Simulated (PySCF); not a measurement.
**C5H7F2NO: a tour of settings**

Which settings matter for C5H7F2NO (`FC(F)OC1=CCNC1`)?

Computed with PySCF 2.14.0, with density-fitted response routines of our own, on a single molecule in the gas phase. Atoms are numbered from 0 throughout.

## (1) The starting structure

16 atoms, charge 0, multiplicity 1; geometry from: GFN2-xTB.

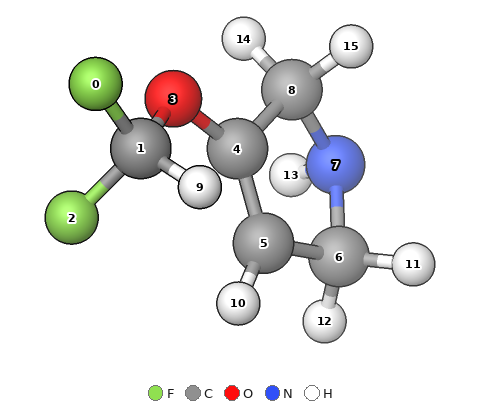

As it starts; fluorine green, carbon grey, oxygen red, nitrogen blue, hydrogen white, atoms numbered.

## (2) NMR shieldings: PBE0/pcSseg-1

The job: settings as JSON, then the geometry in Å.

```
{"job": {"kind": "nmr", "xc": "PBE0", "basis": "pcSseg-1"}, "charge": 0, "multiplicity": 1}
F      3.654964    -0.523577     0.398652
C      2.507207     0.127699     0.177302
F      2.712370     0.889184    -0.928407
O      1.533837    -0.787467    -0.013412
C      0.240637    -0.317499    -0.008117
C     -0.238966     0.917266    -0.039194
C     -1.744204     0.848331     0.022301
N     -2.081769    -0.556680    -0.230535
C     -0.880284    -1.328534     0.072752
H      2.318507     0.822297     1.019181
H      0.293943     1.847043    -0.095481
H     -2.093546     1.118926     1.027527
H     -2.229910     1.512953    -0.692839
H     -2.314589    -0.671154    -1.211280
H     -0.738050    -2.169255    -0.605508
H     -0.947745    -1.720589     1.095649
```

With the program's defaults for keys left out, this is: GIAO PBE0/pcSseg-1 NMR shielding, non-relativistic, gas phase.

Run with:

```
$ OMP_NUM_THREADS=1 python probes_run.py task.json out
```

This one command runs all jobs of the session in turn.

Log:

```text
coarse grid: 14096 points
cycle   1  E = -523.5566709954  dE =  1.595e+00  |g| = 8.589e-01  |ddm| = 3.615e+00
cycle   2  E = -523.4606268287  dE =  9.604e-02  |g| = 1.180e+00  |ddm| = 1.152e+00
cycle   3  E = -523.6858267683  dE = -2.252e-01  |g| = 7.196e-02  |ddm| = 6.559e-01
cycle   4  E = -523.6863209820  dE = -4.942e-04  |g| = 5.161e-02  |ddm| = 9.526e-02
cycle   5  E = -523.6868289994  dE = -5.080e-04  |g| = 1.208e-02  |ddm| = 4.648e-02
cycle   6  E = -523.6868551597  dE = -2.616e-05  |g| = 4.904e-03  |ddm| = 1.254e-02
cycle   7  E = -523.6868608099  dE = -5.650e-06  |g| = 4.050e-04  |ddm| = 4.470e-03
final grid: 139056 points
cycle   8  E = -523.7621276717  dE = -5.099e-05  |g| = 1.143e-02  |ddm| = 3.515e-02
cycle   9  E = -523.7621023689  dE =  2.530e-05  |g| = 1.647e-02  |ddm| = 1.910e-02
cycle  10  E = -523.7621530700  dE = -5.070e-05  |g| = 1.733e-03  |ddm| = 1.191e-02
cycle  11  E = -523.7621537041  dE = -6.341e-07  |g| = 4.613e-04  |ddm| = 1.758e-03
cycle  12  E = -523.7621537434  dE = -3.925e-08  |g| = 1.441e-04  |ddm| = 4.196e-04
cycle  13  E = -523.7621537475  dE = -4.121e-09  |g| = 3.834e-05  |ddm| = 1.243e-04
cycle  14  E = -523.7621537478  dE = -2.983e-10  |g| = 1.131e-05  |ddm| = 3.514e-05
converged SCF energy = -523.7621537478

GIAO shielding tensors (ppm)
atom      isotropic    diamagn.    paramagn.     s11        s22        s33       span
  0 F      275.494     466.395    -190.902    181.491    295.855    349.136    167.645
  1 C       63.676     240.013    -176.338     46.530     67.721     76.776     30.246
  2 F      267.667     473.829    -206.162    191.397    255.925    355.678    164.281
  3 O      162.759     400.469    -237.710    114.534    136.349    237.394    122.860
  4 C       23.154     256.373    -233.219    -74.112     66.468     77.107    151.218
  5 C       78.157     259.747    -181.590     -2.556     80.485    156.542    159.098
  6 C      129.955     245.271    -115.316     94.108    135.558    160.198     66.090
  7 N      224.174     320.926     -96.752    173.895    235.543    263.084     89.189
  8 C      129.909     244.344    -114.436     94.849    134.611    160.266     65.417
  9 H       25.102      28.597      -3.495     22.430     24.746     28.130      5.701
 10 H       26.562      33.656      -7.095     24.067     25.929     29.690      5.623
 11 H       27.647      28.410      -0.763     22.729     26.420     33.790     11.061
 12 H       27.901      29.128      -1.226     23.816     26.307     33.581      9.765
 13 H       30.592      32.631      -2.039     21.861     29.135     40.781     18.919
 14 H       28.032      29.338      -1.306     23.958     27.373     32.765      8.807
 15 H       27.665      28.591      -0.925     22.687     27.189     33.121     10.434
```

Run time: 45 s. Hardware: 1 thread of Intel Xeon Platinum 8259CL at 2.50GHz, shared host; peak memory 0.83 GiB.

The references, computed at this level on geometries of the same kind, shield at (ppm): 1H TMS 31.72, 13C TMS 186.9, 19F CFCl3 170.9, 15N NH3 267.7, 17O H2O 336.1. Their shielding less the atom's gives the shift. The references are single molecules in the gas phase, so shifts against H2O, NH3, PH3, H3PO4 or CFCl3 are not on the usual liquid scales and can be off by tens of ppm. Atoms listed in one row are averaged.

| atoms | environment | σ (ppm) | δ (ppm) | δ scaled to CDCl3 |
| --- | --- | --- | --- | --- |
| C4 | alkene carbon bearing oxygen | 23.2 | 163.8 | 157.9 |
| C1 | sp3 CH bonded to 2 F and O | 63.7 | 123.2 | 118.4 |
| C5 | β carbon of an enol-ether or enamine type C=C | 78.2 | 108.8 | 104.2 |
| C8 | allylic sp3 CH2 bonded to N | 129.9 | 57.0 | 53.7 |
| C6 | allylic sp3 CH2 bonded to N | 130.0 | 57.0 | 53.7 |
| H9 | hydrogen on an sp3 CH bonded to 2 F and O | 25.10 | 6.62 | 6.34 |
| H10 | hydrogen on a β carbon of an enol-ether or enamine type C=C | 26.56 | 5.16 | 4.97 |
| H11, H12 | hydrogen on an allylic sp3 CH2 bonded to N | 27.77 | 3.94 | 3.82 |
| H14, H15 | hydrogen on an allylic sp3 CH2 bonded to N | 27.85 | 3.87 | 3.75 |
| H13 | hydrogen on an amine nitrogen | 30.59 | 1.12 | – |
| F0, F2 | fluorine of a CF2 group | 271.6 | -100.6 | – |
| O3 | ether oxygen | 162.8 | 173.3 | – |
| N7 | amine nitrogen | 224.2 | 43.6 | – |

The scaled column applies a straight-line fit of computed shieldings to shifts measured in CDCl3; 19F shifts take a fit of their own (root-mean-square error 0.16 ppm for H, 1.9 ppm for C).

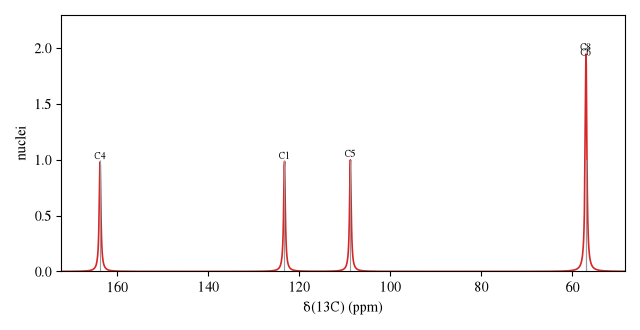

13C lines at the computed shifts, without couplings. Lines are broadened to a width of 0.43 ppm (Lorentzian).

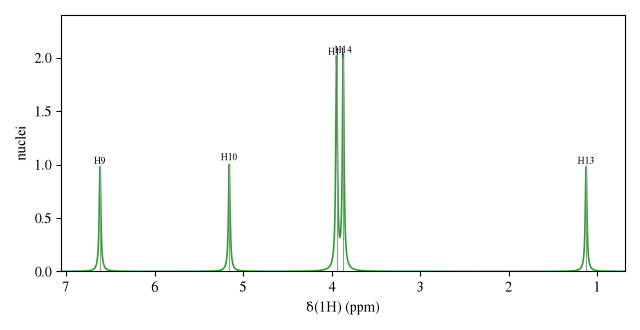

1H lines at the computed shifts, without couplings. Lines are broadened to a width of 0.02 ppm (Lorentzian).

Charges from the same density, by scheme (e):

| atoms | Mulliken | IAO | Hirshfeld | ESP fit |
| --- | --- | --- | --- | --- |
| F0, F2 | -0.28 | -0.30 | -0.11 | -0.24 |
| C1 | 0.69 | 0.61 | 0.21 | 0.66 |
| O3 | -0.45 | -0.32 | -0.11 | -0.40 |
| C4 | 0.05 | 0.16 | 0.06 | 0.28 |
| C5 | -0.22 | -0.26 | -0.09 | -0.36 |
| C6 | 0.03 | -0.15 | -0.03 | 0.16 |
| N7 | -0.50 | -0.42 | -0.18 | -0.77 |
| C8 | 0.06 | -0.17 | -0.03 | 0.07 |

Mulliken charges:

F0 -0.27; C1 0.69; F2 -0.30; O3 -0.45; C4 0.05; C5 -0.22; C6 0.03; N7 -0.50; C8 0.06; H9 0.09; H10 0.11; H11 0.13; H12 0.13; H13 0.18; H14 0.14; H15 0.14

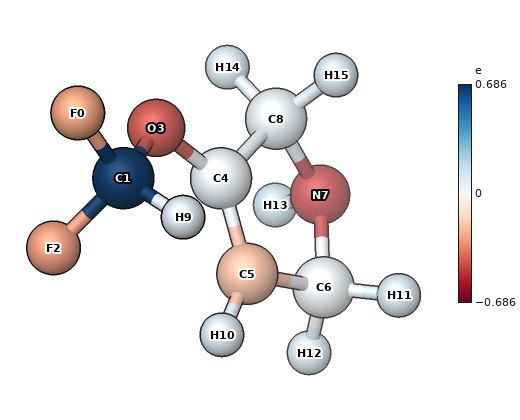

Mulliken charges, as colours on the atoms.

Mayer bond orders: F0–C1 1.03, C1–F2 0.96, C1–O3 1.02, O3–C4 0.96, C4–C5 1.81, C5–C6 1.01, C6–N7 1.00, N7–C8 1.00, C8–C4 1.02.

Ring of atoms C4, C5, C6, N7, C8: NICS(0) -4.4, NICS(1) -2.5, NICS(1)zz -3.0 ppm (means of both faces). The ring holds saturated atoms, so no π current runs round it: these values come from its σ bonds, any local π bonds and neighbouring rings, and say nothing of aromaticity.

## (3) TDDFT and polarisability: PBE0/def2-SVPD

Settings changed since step 2:

```diff
@@ -1,2 +1,2 @@
-{"job": {"kind": "nmr", "xc": "PBE0", "basis": "pcSseg-1"}, "charge": 0, "multiplicity": 1}
+{"job": {"kind": "uv", "xc": "PBE0", "basis": "def2-SVPD", "nstates": 6, "ntriplets": 2}, "charge": 0, "multiplicity": 1}
 F      3.654964    -0.523577     0.398652
```

With the program's defaults for keys left out, this is: TDDFT PBE0/def2-SVPD, vertical, gas phase, core orbitals frozen in the response.

Log:

```text
coarse grid: 14096 points
cycle   1  E = -523.2639214162  dE =  1.519e+00  |g| = 8.076e-01  |ddm| = 6.304e+00
cycle   2  E = -523.1722189441  dE =  9.170e-02  |g| = 1.109e+00  |ddm| = 2.998e+00
cycle   3  E = -523.3856242938  dE = -2.134e-01  |g| = 7.087e-02  |ddm| = 1.637e+00
cycle   4  E = -523.3861592964  dE = -5.350e-04  |g| = 4.839e-02  |ddm| = 1.659e-01
cycle   5  E = -523.3866180807  dE = -4.588e-04  |g| = 1.171e-02  |ddm| = 7.997e-02
cycle   6  E = -523.3866435781  dE = -2.550e-05  |g| = 4.707e-03  |ddm| = 2.630e-02
cycle   7  E = -523.3866489392  dE = -5.361e-06  |g| = 4.277e-04  |ddm| = 1.029e-02
final grid: 139056 points
cycle   8  E = -523.4615870247  dE = -4.909e-05  |g| = 1.080e-02  |ddm| = 1.517e-01
cycle   9  E = -523.4615635360  dE =  2.349e-05  |g| = 1.549e-02  |ddm| = 4.406e-02
cycle  10  E = -523.4616111374  dE = -4.760e-05  |g| = 1.577e-03  |ddm| = 2.372e-02
cycle  11  E = -523.4616116776  dE = -5.402e-07  |g| = 4.533e-04  |ddm| = 3.022e-03
cycle  12  E = -523.4616117190  dE = -4.142e-08  |g| = 1.282e-04  |ddm| = 9.297e-04
cycle  13  E = -523.4616117223  dE = -3.307e-09  |g| = 3.700e-05  |ddm| = 2.749e-04
cycle  14  E = -523.4616117226  dE = -2.942e-10  |g| = 1.040e-05  |ddm| = 1.287e-04
converged SCF energy = -523.4616117226

Static polarisability (au): isotropic 70.781, principal 56.306 72.132 83.905

Singlet excitations
state   eV       nm        f      main configurations
  1   5.9198    209.4   0.01217   H->L 0.86, H-1->L 0.13
  2   6.1971    200.1   0.00240   H->L+1 0.86, H->L+2 0.09
  3   6.6017    187.8   0.01592   H-1->L+1 0.75, H-1->L 0.13
  4   6.9255    179.0   0.13186   H-1->L 0.53, H->L+2 0.22
  5   7.0032    177.0   0.05351   H->L+2 0.53, H-1->L+1 0.16, H-1->L 0.15
  6   7.1295    173.9   0.00046   H->L+3 0.93

Triplet excitations (Tamm-Dancoff, eV): 4.3985 5.7486
```

Run time: 61 s. Hardware: 1 thread of Intel Xeon Platinum 8259CL at 2.50GHz, shared host; peak memory 1 GiB.

Frontier orbitals and where they lie:

| orbital | eV | atoms |
| --- | --- | --- |
| HOMO−3 | -10.50 | O3 21 %, C1 14 %, F0 12 % |
| HOMO−2 | -10.43 | O3 32 %, C8 12 %, C4 10 % |
| HOMO−1 | -7.28 | C5 28 %, C4 22 %, N7 20 % |
| HOMO | -6.92 | N7 44 %, C6 10 %, C8 9 % |
| LUMO | 0.31 | C5 29 %, C4 29 %, O3 7 % |
| LUMO+1 | 0.58 | C6 14 %, C5 12 %, C8 11 % |
| LUMO+2 | 1.03 | C1 20 %, H9 17 %, H13 11 % |

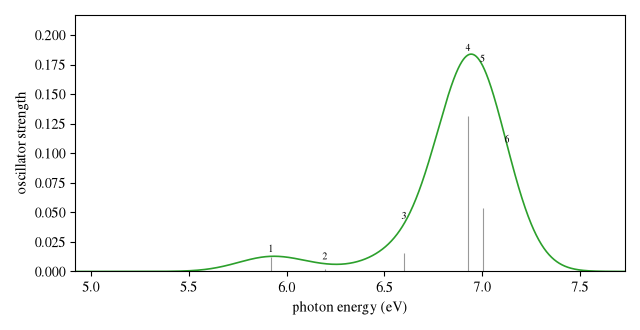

Absorption spectrum from the 6 singlet states computed; above the last one it falls off for lack of states. Lines are broadened to a width of 0.40 eV (Gaussian).

Ground-state properties from the same run:

| property | computed |
| --- | --- |
| dipole moment (D) | 1.84 |
| polarisability (Å³) | 10.49 |
| HOMO–LUMO gap (eV) | 7.23 |
| −ε(HOMO) (eV) | 6.92 |

## (4) Shielding tensors: B97-2/6-31++G**

Settings changed since step 3:

```diff
@@ -1,2 +1,2 @@
-{"job": {"kind": "uv", "xc": "PBE0", "basis": "def2-SVPD", "nstates": 6, "ntriplets": 2}, "charge": 0, "multiplicity": 1}
+{"job": {"kind": "nmr", "xc": "B97-2", "basis": "6-31++G**", "pop": false, "gauge": [0, 0, 0], "scf": {"max_cycle": 88}}, "charge": 0, "multiplicity": 1}
 F      3.654964    -0.523577     0.398652
```

Level: common gauge origin B97-2/6-31++G** NMR shielding, non-relativistic, gas phase.

Log:

```text
final grid: 139056 points
cycle   1  E = -524.0887281737  dE =  1.561e+00  |g| = 8.352e-01  |ddm| = 5.102e+00
cycle   2  E = -523.9761369992  dE =  1.126e-01  |g| = 1.180e+00  |ddm| = 4.249e+00
cycle   3  E = -524.2198367661  dE = -2.437e-01  |g| = 7.059e-02  |ddm| = 2.444e+00
cycle   4  E = -524.2204151090  dE = -5.783e-04  |g| = 4.780e-02  |ddm| = 2.467e-01
cycle   5  E = -524.2208684244  dE = -4.533e-04  |g| = 1.177e-02  |ddm| = 1.067e-01
cycle   6  E = -524.2208945873  dE = -2.616e-05  |g| = 4.921e-03  |ddm| = 3.365e-02
cycle   7  E = -524.2209006195  dE = -6.032e-06  |g| = 5.019e-04  |ddm| = 1.892e-02
cycle   8  E = -524.2209006641  dE = -4.463e-08  |g| = 2.635e-04  |ddm| = 2.150e-03
cycle   9  E = -524.2209006790  dE = -1.490e-08  |g| = 4.903e-05  |ddm| = 6.986e-04
cycle  10  E = -524.2209006795  dE = -4.914e-10  |g| = 1.386e-05  |ddm| = 2.594e-04
converged SCF energy = -524.2209006795

GIAO shielding tensors (ppm)
atom      isotropic    diamagn.    paramagn.     s11        s22        s33       span
  0 F      210.616     406.944    -196.328     93.742    160.691    377.416    283.674
  1 C      165.638     504.984    -339.346    123.597    169.551    203.765     80.168
  2 F      270.225     524.931    -254.707    186.374    218.177    406.123    219.749
  3 O      234.701     604.223    -369.522    164.821    225.822    313.459    148.638
  4 C      131.966     550.094    -418.127      6.629    172.124    217.146    210.516
  5 C      156.076     470.027    -313.951     57.430    157.769    253.029    195.598
  6 C      180.634     385.563    -204.929    157.669    180.124    204.110     46.441
  7 N      244.897     411.724    -166.826    207.609    247.018    280.065     72.455
  8 C      191.592     423.411    -231.819    175.068    190.863    208.845     33.776
  9 H       63.801     141.422     -77.621      6.585     65.794    119.026    112.441
 10 H       48.685     103.139     -54.454     11.051     57.393     77.611     66.560
 11 H       30.237      36.178      -5.941      7.225     19.488     63.998     56.773
 12 H       19.598       1.219      18.379     -4.185      6.000     56.980     61.166
 13 H       24.395      10.844      13.551     -8.631      6.777     75.037     83.669
 14 H       34.797      49.690     -14.893      4.925     28.417     71.049     66.123
 15 H       40.658      69.285     -28.627     15.986     33.020     72.969     56.983
```

It took 26 s on 1 thread of Intel Xeon Platinum 8259CL at 2.50GHz, shared host; peak memory 0.85 GiB.

It converged, yet the result is unsound: a common gauge origin replaces GIAOs, so the shieldings depend on where the origin lies. Its shieldings differ from those of step 2 (PBE0/pcSseg-1) by up to 109 ppm (C4).

## (5) NMR shieldings: WP04/6-31++G**

Settings changed since step 4:

```diff
@@ -1,2 +1,2 @@
-{"job": {"kind": "nmr", "xc": "B97-2", "basis": "6-31++G**", "pop": false, "gauge": [0, 0, 0], "scf": {"max_cycle": 88}}, "charge": 0, "multiplicity": 1}
+{"job": {"kind": "nmr", "xc": "WP04", "basis": "6-31++G**", "pop": false, "grid": 1, "scf": {"damp": 0.2}}, "charge": 0, "multiplicity": 1}
 F      3.654964    -0.523577     0.398652
```

With the program's defaults for keys left out, this is: GIAO WP04/6-31++G** NMR shielding, non-relativistic, gas phase.

Log:

```text
damping 0.20 in the first 6 cycles
final grid: 64104 points
cycle   1  E = -534.9088235488  dE =  1.503e+00  |g| = 1.215e+00  |ddm| = 5.133e+00
cycle   2  E = -534.9061941616  dE =  2.629e-03  |g| = 1.247e+00  |ddm| = 3.712e+00
cycle   3  E = -534.9021141922  dE =  4.080e-03  |g| = 1.246e+00  |ddm| = 3.665e+00
cycle   4  E = -534.8528563483  dE =  4.926e-02  |g| = 1.361e+00  |ddm| = 3.789e+00
cycle   5  E = -534.8200986768  dE =  3.276e-02  |g| = 1.391e+00  |ddm| = 3.888e+00
cycle   6  E = -534.0785117735  dE =  7.416e-01  |g| = 2.445e+00  |ddm| = 6.383e+00
cycle   7  E = -532.8971975334  dE =  1.181e+00  |g| = 3.321e+00  |ddm| = 8.036e+00
cycle   8  E = -535.1581484711  dE = -2.261e+00  |g| = 2.852e-01  |ddm| = 5.922e+00
cycle   9  E = -535.1533669088  dE =  4.782e-03  |g| = 3.169e-01  |ddm| = 1.232e+00
cycle  10  E = -535.1763897941  dE = -2.302e-02  |g| = 5.306e-02  |ddm| = 6.001e-01
cycle  11  E = -535.1769959266  dE = -6.061e-04  |g| = 1.595e-02  |ddm| = 9.152e-02
cycle  12  E = -535.1770454878  dE = -4.956e-05  |g| = 3.495e-03  |ddm| = 3.880e-02
cycle  13  E = -535.1770479105  dE = -2.423e-06  |g| = 7.769e-04  |ddm| = 6.668e-03
cycle  14  E = -535.1770480109  dE = -1.003e-07  |g| = 3.543e-04  |ddm| = 2.665e-03
cycle  15  E = -535.1770480351  dE = -2.420e-08  |g| = 8.138e-05  |ddm| = 5.221e-04
cycle  16  E = -535.1770480362  dE = -1.172e-09  |g| = 2.357e-05  |ddm| = 1.546e-04
cycle  17  E = -535.1770480364  dE = -1.280e-10  |g| = 5.905e-06  |ddm| = 6.819e-05
converged SCF energy = -535.1770480364

GIAO shielding tensors (ppm)
atom      isotropic    diamagn.    paramagn.     s11        s22        s33       span
  0 F      289.961     467.756    -177.796    197.809    302.835    369.238    171.428
  1 C       69.272     239.225    -169.953     50.189     74.836     82.792     32.603
  2 F      282.069     472.492    -190.423    206.517    268.545    371.146    164.629
  3 O      178.018     403.007    -224.989    138.015    160.320    235.719     97.704
  4 C       37.380     256.739    -219.359    -44.498     72.585     84.055    128.553
  5 C       88.289     265.749    -177.459     19.452     86.149    159.267    139.815
  6 C      133.350     243.188    -109.837     99.847    137.159    163.045     63.199
  7 N      216.568     325.404    -108.836    175.296    230.859    243.548     68.252
  8 C      133.317     246.901    -113.584    100.571    136.141    163.238     62.667
  9 H       25.388      26.472      -1.083     22.924     25.176     28.065      5.141
 10 H       27.100      31.708      -4.608     24.839     26.481     29.981      5.142
 11 H       28.289      29.720      -1.431     23.806     27.314     33.748      9.942
 12 H       28.573      29.591      -1.018     24.696     27.219     33.804      9.107
 13 H       30.548      33.039      -2.491     22.363     29.425     39.856     17.494
 14 H       28.641      31.350      -2.709     24.804     28.065     33.053      8.249
 15 H       28.244      30.539      -2.295     23.796     27.839     33.098      9.302
```

It took 33 s on 1 thread of Intel Xeon Platinum 8259CL at 2.50GHz, shared host; peak memory 0.85 GiB.

In short: δ C4 151.5, C1 119.6, C5 100.6, C8 55.6, H9 6.78, H10 5.07 ppm.

(Part 1 of 2 ends here.)
